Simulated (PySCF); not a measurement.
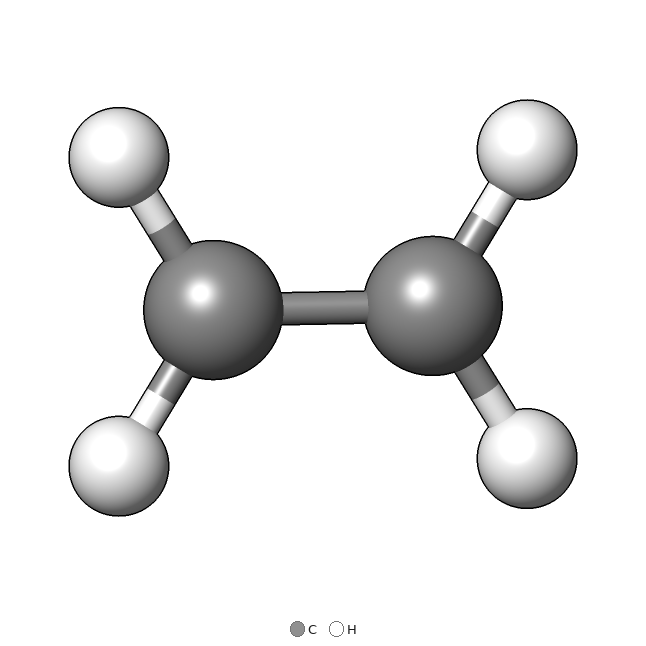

The geometry was computed by an optimisation with PBE0-D4/def2-TZVP. No frequency run is at hand to confirm it as a minimum. Level of theory: CCSD(T)/CBS estimate, frozen core: MP2 correlation extrapolated from def2-TZVPP and def2-QZVPP, CCSD(T) minus MP2 from the smaller set (PySCF 2.14.0).

**What is the T1 diagnostic?**

0.011.
